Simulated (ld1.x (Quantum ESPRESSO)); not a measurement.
# Pseudopotential generation for silver: ultrasoft, PBEsol

Aim: build the potential from the settings below, then test how well it stands in for the atom: other configurations, scattering, ghost states and the plane-wave cutoff that it needs.

Method: ld1.x (Quantum ESPRESSO) 7.5, PBEsol, scalar-relativistic.

## 1. The atom and the settings

Typed settings, in words:

- element: silver (Ag, Z = 47)
- type: ultrasoft
- frozen core: [Kr]
- valence charge: 11
- reference configuration: 4d10 5s1 5p0
- partial waves: 5s (bound): rcut 2.35, rcutus 2.85 bohr; 5s channel at 2.95 Ry: rcut 2.35, rcutus 2.85 bohr; 5p (bound, empty): rcut 2.05, rcutus 2.80 bohr; 5p channel at 1.05 Ry: rcut 2.05, rcutus 2.80 bohr; 4d (bound): rcut 1.10, rcutus 1.20 bohr; 4d channel at 0.6 Ry: rcut 1.10, rcutus 1.20 bohr
- local potential: all-electron potential smoothed inside 1.20 bohr (lloc = -1)
- core correction: not asked for
- augmentation charge: PSQ, inside the norm-conserving radii

An earlier all-electron run gives the scale for the radii.

All-electron outer shells of the reference configuration (PBEsol, scalar-relativistic, ld1.x):

| shell | level (eV) | outermost node (bohr) | outermost maximum (bohr) |
| --- | --- | --- | --- |
| 4s | -94.97 | 0.44 | 0.82 |
| 4p | -58.51 | 0.44 | 0.87 |
| 4d | -7.45 | 0.43 | 1.04 |
| 5s | -4.42 | 1.11 | 2.49 |
| 5p | -0.67 | 1.25 | 3.76 |

## 2. Generation

File Ag.in:

```
 &input
   title='Ag', zed=47., rel=1, dft='PBESOL', iswitch=3,
   config='[Kr] 4d10 5s1 5p0',
   nld=3, rlderiv=3.10, eminld=-3.0, emaxld=5.0, deld=0.02
 /
 &inputp
   pseudotype=3, tm=.true., lloc=-1, rcloc=1.20,
   nlcc=.false.,
   which_augfun='PSQ', rmatch_augfun_nc=.true.,
   file_pseudopw='Ag.UPF', file_wfcaegen='ae.wfc', file_wfcncgen='nc.wfc', file_beta='beta', file_chi='chi', file_wfcusgen='us.wfc'
 /
6
5S  1  0   1.00   0.00  2.35  2.85  0.0
5S  1  0   0.00   2.95  2.35  2.85  0.0
5P  2  1   0.00   0.00  2.05  2.80  0.0
5P  2  1   0.00   1.05  2.05  2.80  0.0
4D  3  2  10.00   0.00  1.10  1.20  0.0
4D  3  2   0.00   0.60  1.10  1.20  0.0
 &test
   configts(1)='4d10 5s1 5p0'
 /
```

Command:

```console
$ ld1.x < Ag.in > Ag.out
```

Output in Ag.out (without the banner and most projector matrices):

```text
     Program LD1 v.7.5
     --------------------------- All-electron run ----------------------------

     Ag
     scalar relativistic calculation

     atomic number is 47.00
     dft =PBESOL   lsd =0 sic =0 latt =0  beta=0.20 tr2=1.0E-14
     Exchange-correlation= PBESOL
                           (   1   4  10   8   0   0   0)
     mesh =1237 r(mesh) =  99.46963 a.u. xmin = -7.00 dx = 0.01250
     1 Ry =  13.60569312 eV, c = 137.03599908

     n l     nl                  e(Ry)          e(Ha)          e(eV)
     1 0     1S 1( 2.00)     -1860.7139      -930.3570    -25316.3028
     2 0     2S 1( 2.00)      -273.9810      -136.9905     -3727.7009
     2 1     2P 1( 6.00)      -245.7977      -122.8988     -3344.2476
     3 0     3S 1( 2.00)       -50.2097       -25.1048      -683.1372
     3 1     3P 1( 6.00)       -40.9546       -20.4773      -557.2152
     4 0     4S 1( 2.00)        -6.9800        -3.4900       -94.9679
     4 1     4P 1( 6.00)        -4.3006        -2.1503       -58.5130
     3 2     3D 1(10.00)       -26.3487       -13.1744      -358.4925
     4 2     4D 1(10.00)        -0.5478        -0.2739        -7.4526
     5 0     5S 1( 1.00)        -0.3249        -0.1624        -4.4204
     5 1     5P 1( 0.00)        -0.0491        -0.0246        -0.6684

     final scf error:  4.3E-15 reached in  26 iterations

     Etot =  -10627.010055 Ry,   -5313.505027 Ha, -144587.837622 eV

     Ekin =   11039.570900 Ry,    5519.785450 Ha,  150201.013874 eV
     Encl =  -25693.276698 Ry,  -12846.638349 Ha, -349574.838074 eV
     Eh   =    4319.743760 Ry,    2159.871880 Ha,   58773.107973 eV
     Exc  =    -293.048017 Ry,    -146.524009 Ha,   -3987.121395 eV

     normalization and overlap integrals

     s(1S/1S) =  1.000000  <r> =   0.0311  <r2> =    0.0013  r(max) =   0.0202
     s(2S/2S) =  1.000000  <r> =   0.1350  <r2> =    0.0215  r(max) =   0.1136
     s(2P/2P) =  1.000000  <r> =   0.1177  <r2> =    0.0169  r(max) =   0.0907
     s(3S/3S) =  1.000000  <r> =   0.3688  <r2> =    0.1556  r(max) =   0.3328
     s(3P/3P) =  1.000000  <r> =   0.3678  <r2> =    0.1571  r(max) =   0.3246
     s(4S/4S) =  1.000000  <r> =   0.9118  <r2> =    0.9430  r(max) =   0.8186
     s(4P/4P) =  1.000000  <r> =   1.0010  <r2> =    1.1503  r(max) =   0.8714
     s(3D/3D) =  1.000000  <r> =   0.3459  <r2> =    0.1426  r(max) =   0.2725
     s(4D/4D) =  1.000000  <r> =   1.4189  <r2> =    2.5100  r(max) =   1.0381
     s(5S/5S) =  1.000000  <r> =   3.1342  <r2> =   11.4663  r(max) =   2.4902
     s(5P/5P) =  1.000000  <r> =   5.3545  <r2> =   35.4286  r(max) =   3.7616

     ------------------------ End of All-electron run ------------------------

     --------------------- Generating US pseudopotential ---------------------

      Generating local potential from pseudized AE potential:
      Matching radius rcloc =   1.2000

      Local pseudo, rcloc= 1.191 Estimated cut-off energy=    17.87 Ry
      Wfc-us  5S rcutus= 2.857  Estimated cut-off energy=     5.66 Ry
      Wfc-us  5S rcutus= 2.857  Estimated cut-off energy=    13.46 Ry
      Wfc-us  5P rcutus= 2.787  Estimated cut-off energy=     9.26 Ry
      Wfc-us  5P rcutus= 2.787  Estimated cut-off energy=    11.14 Ry
      Wfc-us  4D rcutus= 1.191  Estimated cut-off energy=    79.38 Ry
      Wfc-us  4D rcutus= 1.191  Estimated cut-off energy=    82.14 Ry

     Q pseudized with Bessel functions
     Expected ecutrho=     352.0413 due to l1=  2   l2=  2

     ------------------- End of pseudopotential generation -------------------

     [... the all-electron block is printed once more ...]


     Computing logarithmic derivative in   3.09913
     Computing logarithmic derivative in   3.09913
     Computing the partial wave expansion
     R is outside the sphere for l=    0 j= 0.00
     R is outside the sphere for l=    0 j= 0.00
     R is outside the sphere for l=    1 j= 0.00
     R is outside the sphere for l=    1 j= 0.00
     R is outside the sphere for l=    2 j= 0.00
     R is outside the sphere for l=    2 j= 0.00

     ---------------------- Testing the pseudopotential ----------------------

     Ag
     scalar relativistic calculation

     atomic number is 47.00   valence charge is 11.00
     dft =PBESOL   lsd =0 sic =0 latt =0  beta=0.20 tr2=1.0E-14
     mesh =1237 r(mesh) =  99.46963 xmin = -7.00 dx = 0.01250

     n l     nl             e AE (Ry)        e PS (Ry)    De AE-PS (Ry)
     3 2     4D   1(10.00)       -0.54776       -0.54776        0.00000
     1 0     5S   1( 1.00)       -0.32490       -0.32490        0.00000
     2 1     5P   1( 0.00)       -0.04913       -0.04913        0.00000

     eps = 2.6E-15  iter =  4

     Etot =  -10627.010055 Ry,   -5313.505027 Ha, -144587.837622 eV
     Etotps =   -74.499590 Ry,     -37.249795 Ha,   -1013.618560 eV

     Ekin =      69.106233 Ry,      34.553117 Ha,     940.238203 eV
     Encl =    -210.833537 Ry,    -105.416769 Ha,   -2868.536406 eV
     Ehrt =      72.152990 Ry,      36.076495 Ha,     981.691433 eV
     Ecxc =     -11.288254 Ry,      -5.644127 Ha,    -153.584526 eV
     Epseu=       6.362979 Ry,       3.181489 Ha,      86.572735 eV

     ---------------------- End of pseudopotential test ----------------------
```

Run time: 1.7 s. Hardware: 1 thread of Neoverse-V1, shared host. (Generation and the later configuration tests together.)

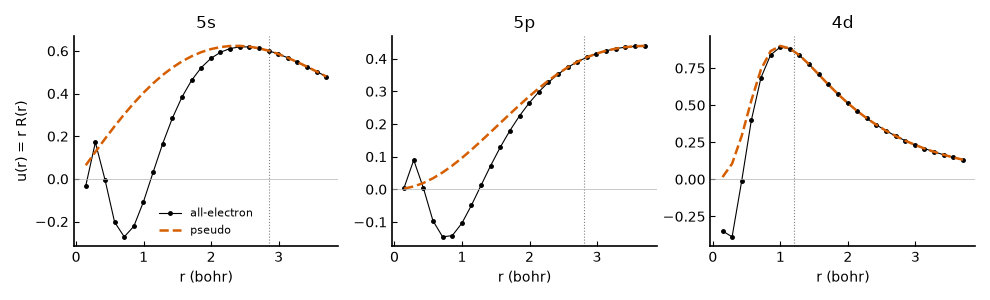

Bound waves of the atom and their pseudo partners (5s, 5p, 4d), with the matching radii dotted. The curves join 26 sampled radii, too few to resolve the innermost nodes.

## 3. Transferability test

File Ag.test.in:

```
 &input
   title='Ag', zed=47., rel=1, dft='PBESOL', iswitch=2,
   config='[Kr] 4d10 5s1 5p0'
 /
 &test
   file_pseudo='Ag.UPF', nconf=8,
   configts(1)='4d10 5s1 5p0',
   configts(2)='4d10 5s0 5p0',
   configts(3)='4d9 5s0 5p0',
   configts(4)='4d8 5s0 5p0',
   configts(5)='4d9 5s1 5p0',
   configts(6)='4d7 5s0 5p0',
   configts(7)='4d10 5s0 5p1',
   configts(8)='4d9 5s2 5p0'
 /
```

Command:

```console
$ ld1.x < Ag.test.in > Ag.test.out
```

Ag.test.out, the pseudopotential blocks:

```text
     ---------------------- Testing the pseudopotential ----------------------

     Ag
     scalar relativistic calculation

     atomic number is 47.00   valence charge is 11.00
     dft =PBESOL   lsd =0 sic =0 latt =0  beta=0.20 tr2=1.0E-14
     mesh =1237 r(mesh) =  99.46963 xmin = -7.00 dx = 0.01250

     n l     nl             e AE (Ry)        e PS (Ry)    De AE-PS (Ry)
     3 2     4D   1(10.00)       -0.54776       -0.54776        0.00000
     1 0     5S   1( 1.00)       -0.32490       -0.32490        0.00000
     2 1     5P   1( 0.00)       -0.04913       -0.04913       -0.00000

     eps = 9.1E-16  iter =  4

     Etot =  -10627.010055 Ry,   -5313.505027 Ha, -144587.837622 eV
     Etotps =   -74.499589 Ry,     -37.249795 Ha,   -1013.618546 eV

     Ekin =      69.106235 Ry,      34.553117 Ha,     940.238221 eV
     Encl =    -210.833537 Ry,    -105.416769 Ha,   -2868.536408 eV
     Ehrt =      72.152989 Ry,      36.076495 Ha,     981.691432 eV
     Ecxc =     -11.288254 Ry,      -5.644127 Ha,    -153.584526 eV
     Epseu=       6.362979 Ry,       3.181489 Ha,      86.572736 eV

     ---------------------- End of pseudopotential test ----------------------

     ---------------------- Testing the pseudopotential ----------------------

     Ag
     scalar relativistic calculation

     atomic number is 47.00   valence charge is 11.00
     dft =PBESOL   lsd =0 sic =0 latt =0  beta=0.20 tr2=1.0E-14
     mesh =1237 r(mesh) =  99.46963 xmin = -7.00 dx = 0.01250

     n l     nl             e AE (Ry)        e PS (Ry)    De AE-PS (Ry)
     3 2     4D   1(10.00)       -1.14970       -1.14708       -0.00262
     1 0     5S   1( 0.00)       -0.82558       -0.82579        0.00021
     2 1     5P   1( 0.00)       -0.45342       -0.45256       -0.00086

     eps = 6.0E-16  iter =  7

     Etot =  -10626.440783 Ry,   -5313.220392 Ha, -144580.092288 eV
     Etotps =   -73.930029 Ry,     -36.965015 Ha,   -1005.869287 eV
     dEtot_ae =       0.569272 Ry
     dEtot_ps =       0.569560 Ry,   Delta E=      -0.000288 Ry

     Ekin =      69.967921 Ry,      34.983961 Ha,     951.962064 eV
     Encl =    -204.755297 Ry,    -102.377648 Ha,   -2785.837733 eV
     Ehrt =      65.801782 Ry,      32.900891 Ha,     895.278855 eV
     Ecxc =     -10.938447 Ry,      -5.469224 Ha,    -148.825156 eV
     Epseu=       5.994012 Ry,       2.997006 Ha,      81.552683 eV

     ---------------------- End of pseudopotential test ----------------------

     ---------------------- Testing the pseudopotential ----------------------

     Ag
     scalar relativistic calculation

     atomic number is 47.00   valence charge is 11.00
     dft =PBESOL   lsd =0 sic =0 latt =0  beta=0.20 tr2=1.0E-14
     mesh =1237 r(mesh) =  99.46963 xmin = -7.00 dx = 0.01250

     n l     nl             e AE (Ry)        e PS (Ry)    De AE-PS (Ry)
     3 2     4D   1( 9.00)       -2.12305       -2.12503        0.00198
     1 0     5S   1( 0.00)       -1.52198       -1.51601       -0.00597  !
     2 1     5P   1( 0.00)       -1.04282       -1.03997       -0.00285

     eps = 7.2E-17  iter =  7

     Etot =  -10624.815478 Ry,   -5312.407739 Ha, -144557.978886 eV
     Etotps =   -72.305543 Ry,     -36.152772 Ha,    -983.767035 eV
     dEtot_ae =       2.194577 Ry
     dEtot_ps =       2.194046 Ry,   Delta E=       0.000531 Ry

     Ekin =      67.786760 Ry,      33.893380 Ha,     922.285853 eV
     Encl =    -192.150425 Ry,     -96.075213 Ha,   -2614.339722 eV
     Ehrt =      56.244367 Ry,      28.122183 Ha,     765.243596 eV
     Ecxc =     -10.050002 Ry,      -5.025001 Ha,    -136.737250 eV
     Epseu=       5.863758 Ry,       2.931879 Ha,      79.780488 eV

     ---------------------- End of pseudopotential test ----------------------

     ---------------------- Testing the pseudopotential ----------------------

     Ag
     scalar relativistic calculation

     atomic number is 47.00   valence charge is 11.00
     dft =PBESOL   lsd =0 sic =0 latt =0  beta=0.20 tr2=1.0E-14
     mesh =1237 r(mesh) =  99.46963 xmin = -7.00 dx = 0.01250

     n l     nl             e AE (Ry)        e PS (Ry)    De AE-PS (Ry)
     3 2     4D   1( 8.00)       -3.21369       -3.22890        0.01521  !
     1 0     5S   1( 0.00)       -2.30154       -2.28401       -0.01753  !
     2 1     5P   1( 0.00)       -1.72883       -1.72632       -0.00251

     eps = 1.8E-15  iter =  8

     Etot =  -10622.156167 Ry,   -5311.078084 Ha, -144521.797113 eV
     Etotps =   -69.638104 Ry,     -34.819052 Ha,    -947.474667 eV
     dEtot_ae =       4.853888 Ry
     dEtot_ps =       4.861485 Ry,   Delta E=      -0.007598 Ry

     Ekin =      64.525207 Ry,      32.262604 Ha,     877.910172 eV
     Encl =    -177.328065 Ry,     -88.664033 Ha,   -2412.671239 eV
     Ehrt =      46.551137 Ry,      23.275568 Ha,     633.360482 eV
     Ecxc =      -9.024734 Ry,      -4.512367 Ha,    -122.787762 eV
     Epseu=       5.638352 Ry,       2.819176 Ha,      76.713681 eV

     ---------------------- End of pseudopotential test ----------------------

     ---------------------- Testing the pseudopotential ----------------------

     Ag
     scalar relativistic calculation

     atomic number is 47.00   valence charge is 11.00
     dft =PBESOL   lsd =0 sic =0 latt =0  beta=0.20 tr2=1.0E-14
     mesh =1237 r(mesh) =  99.46963 xmin = -7.00 dx = 0.01250

     n l     nl             e AE (Ry)        e PS (Ry)    De AE-PS (Ry)
     3 2     4D   1( 9.00)       -1.41528       -1.42323        0.00795  !
     1 0     5S   1( 1.00)       -0.93976       -0.93703       -0.00273
     2 1     5P   1( 0.00)       -0.53214       -0.53274        0.00060

     eps = 1.1E-15  iter =  9

     Etot =  -10626.042498 Ry,   -5313.021249 Ha, -144574.673336 eV
     Etotps =   -73.528753 Ry,     -36.764377 Ha,   -1000.409650 eV
     dEtot_ae =       0.967557 Ry
     dEtot_ps =       0.970836 Ry,   Delta E=      -0.003279 Ry

     Ekin =      67.048179 Ry,      33.524090 Ha,     912.236953 eV
     Encl =    -199.429626 Ry,     -99.714813 Ha,   -2713.378286 eV
     Ehrt =      62.987404 Ry,      31.493702 Ha,     856.987288 eV
     Ecxc =     -10.487585 Ry,      -5.243792 Ha,    -142.690860 eV
     Epseu=       6.352874 Ry,       3.176437 Ha,      86.435254 eV

     ---------------------- End of pseudopotential test ----------------------

     ---------------------- Testing the pseudopotential ----------------------

     Ag
     scalar relativistic calculation

     atomic number is 47.00   valence charge is 11.00
     dft =PBESOL   lsd =0 sic =0 latt =0  beta=0.20 tr2=1.0E-14
     mesh =1237 r(mesh) =  99.46963 xmin = -7.00 dx = 0.01250

     n l     nl             e AE (Ry)        e PS (Ry)    De AE-PS (Ry)
     3 2     4D   1( 7.00)       -4.40111       -4.43900        0.03789  !
     1 0     5S   1( 0.00)       -3.15075       -3.11510       -0.03565  !
     2 1     5P   1( 0.00)       -2.49306       -2.49544        0.00238

     eps = 7.6E-16  iter =  7

     Etot =  -10618.356719 Ry,   -5309.178360 Ha, -144470.102990 eV
     Etotps =   -65.812343 Ry,     -32.906172 Ha,    -895.422546 eV
     dEtot_ae =       8.653336 Ry
     dEtot_ps =       8.687246 Ry,   Delta E=      -0.033910 Ry

     Ekin =      60.168311 Ry,      30.084155 Ha,     818.631569 eV
     Encl =    -160.527102 Ry,     -80.263551 Ha,   -2184.082481 eV
     Ehrt =      37.133934 Ry,      18.566967 Ha,     505.232910 eV
     Ecxc =      -7.899522 Ry,      -3.949761 Ha,    -107.478477 eV
     Epseu=       5.312036 Ry,       2.656018 Ha,      72.273932 eV

     ---------------------- End of pseudopotential test ----------------------

     ---------------------- Testing the pseudopotential ----------------------

     Ag
     scalar relativistic calculation

     atomic number is 47.00   valence charge is 11.00
     dft =PBESOL   lsd =0 sic =0 latt =0  beta=0.20 tr2=1.0E-14
     mesh =1237 r(mesh) =  99.46963 xmin = -7.00 dx = 0.01250

     n l     nl             e AE (Ry)        e PS (Ry)    De AE-PS (Ry)
     3 2     4D   1(10.00)       -0.69492       -0.69323       -0.00169
     1 0     5S   1( 0.00)       -0.42467       -0.42553        0.00086
     2 1     5P   1( 1.00)       -0.12339       -0.12344        0.00005

     eps = 6.3E-15  iter = 10

     Etot =  -10626.721252 Ry,   -5313.360626 Ha, -144583.908255 eV
     Etotps =   -74.210355 Ry,     -37.105177 Ha,   -1009.683311 eV
     dEtot_ae =       0.288803 Ry
     dEtot_ps =       0.289234 Ry,   Delta E=      -0.000431 Ry

     Ekin =      69.734228 Ry,      34.867114 Ha,     948.782502 eV
     Encl =    -209.651801 Ry,    -104.825900 Ha,   -2852.458067 eV
     Ehrt =      70.563387 Ry,      35.281693 Ha,     960.063789 eV
     Ecxc =     -11.146245 Ry,      -5.573122 Ha,    -151.652388 eV
     Epseu=       6.290077 Ry,       3.145038 Ha,      85.580853 eV

     ---------------------- End of pseudopotential test ----------------------

     ---------------------- Testing the pseudopotential ----------------------

     Ag
     scalar relativistic calculation

     atomic number is 47.00   valence charge is 11.00
     dft =PBESOL   lsd =0 sic =0 latt =0  beta=0.20 tr2=1.0E-14
     mesh =1237 r(mesh) =  99.46963 xmin = -7.00 dx = 0.01250

     n l     nl             e AE (Ry)        e PS (Ry)    De AE-PS (Ry)
     3 2     4D   1( 9.00)       -0.78707       -0.79795        0.01088  !
     1 0     5S   1( 2.00)       -0.41107       -0.40946       -0.00160
     2 1     5P   1( 0.00)       -0.08764       -0.08879        0.00114

     eps = 3.7E-15  iter =  9

     Etot =  -10626.712334 Ry,   -5313.356167 Ha, -144583.786920 eV
     Etotps =   -74.196579 Ry,     -37.098290 Ha,   -1009.495890 eV
     dEtot_ae =       0.297721 Ry
     dEtot_ps =       0.303010 Ry,   Delta E=      -0.005288 Ry

     Ekin =      66.456064 Ry,      33.228032 Ha,     904.180815 eV
     Encl =    -205.983036 Ry,    -102.991518 Ha,   -2802.541975 eV
     Ehrt =      69.535486 Ry,      34.767743 Ha,     946.078485 eV
     Ecxc =     -10.902959 Ry,      -5.451479 Ha,    -148.342310 eV
     Epseu=       6.697865 Ry,       3.348932 Ha,      91.129094 eV

     ---------------------- End of pseudopotential test ----------------------
```

Excitation and ionisation energies from 4d10 5s1 5p0, with the error of the potential.

| valence configuration | charge | ΔE all-electron (eV) | error AE − PS (meV) |
| --- | --- | --- | --- |
| 4d10 5s0 5p0 | +1 | 7.745 | -3.9 |
| 4d9 5s0 5p0 | +2 | 29.859 | +7.2 |
| 4d8 5s0 5p0 | +3 | 66.041 | -103 |
| 4d9 5s1 5p0 | +1 | 13.164 | -45 |
| 4d7 5s0 5p0 | +4 | 117.735 | -461 |
| 4d10 5s0 5p1 | 0 | 3.929 | -5.9 |
| 4d9 5s2 5p0 | 0 | 4.051 | -72 |

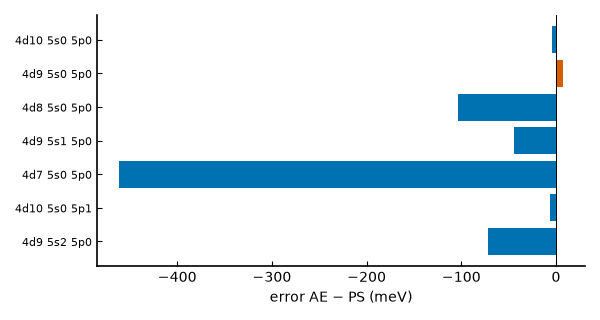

Error of the potential in each test configuration.

## 4. Does it scatter like the atom?

Taken from the files of the generation run. The phase is arctan(r·u′/u) with u = r·R, unwrapped, with energies in Ry. A pole is an energy at which the radial function vanishes at the test radius. The pseudo phase is shifted by a multiple of π to meet the all-electron one at the reference energy. Levels narrower than the energy grid can be missing from the poles. Left out: s, where the overlap operator is not positive , so their phases aren't trusted. The last column is the largest difference on the grid between −1 and +1 Ry.

```tsv
channel	radius (bohr)	reference (Ry)	poles AE	poles PS	window around the reference with phases within 0.05 rad (Ry)	largest difference near zero (rad)
p	3.10	-0.05	1.65	1.65	below 3.6	0.000
d	3.10	-0.55	-0.46, 3.44	-0.46, 3.44	the whole range	0.000
```

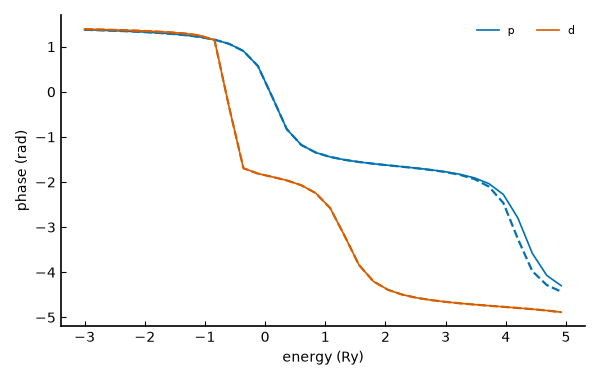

All-electron (solid) and pseudo (dashed) phases against energy.

## 5. Plane-wave convergence, by spherical Bessel functions

A separate test, outside the generator: the pseudo-atom's Hamiltonian at the reference potential is diagonalised in spherical Bessel functions j_l(qr) that vanish at 20 bohr, with q² up to the cutoff.

No cutoffs are read. The overlap operator is not positive in s (lowest eigenvalue -0.512), so the test is not defined there. Ghost test: ghost state, bound below the all-electron valence or empty levels of the same l: p at -113.6 eV (s not tested).

## 6. Outcome

```
                                                quantity                      value
                                                 cutoffs             not determined
                                            bound ghosts            p at -113.56 eV
                            largest test error (AE − PS)  -461 meV, for 4d7 5s0 5p0
largest phase difference near zero energy, channels read                  0.000 rad
         lowest eigenvalue of the overlap (Bessel basis)                 -0.512 (s)
               density cutoff estimated by the generator                     352 Ry
```

**Reading.** A bound ghost (p) makes it unfit for use: electrons can fall into a state that the atom doesn't have. The overlap operator is not positive definite in s, so a plane-wave run would break down once the basis is large enough. By total energies transferability is poor: the largest error is 461 meV on 117.7 eV, for 4d7 5s0 5p0. That test lies far up in energy; among those under 40 eV, nearer to bonding, the largest error is 72 meV. No cutoffs are read. Near zero energy the phases of the channels with partial waves that could be evaluated agree within 0.001 rad. All of this concerns the isolated atom, not yet a solid.
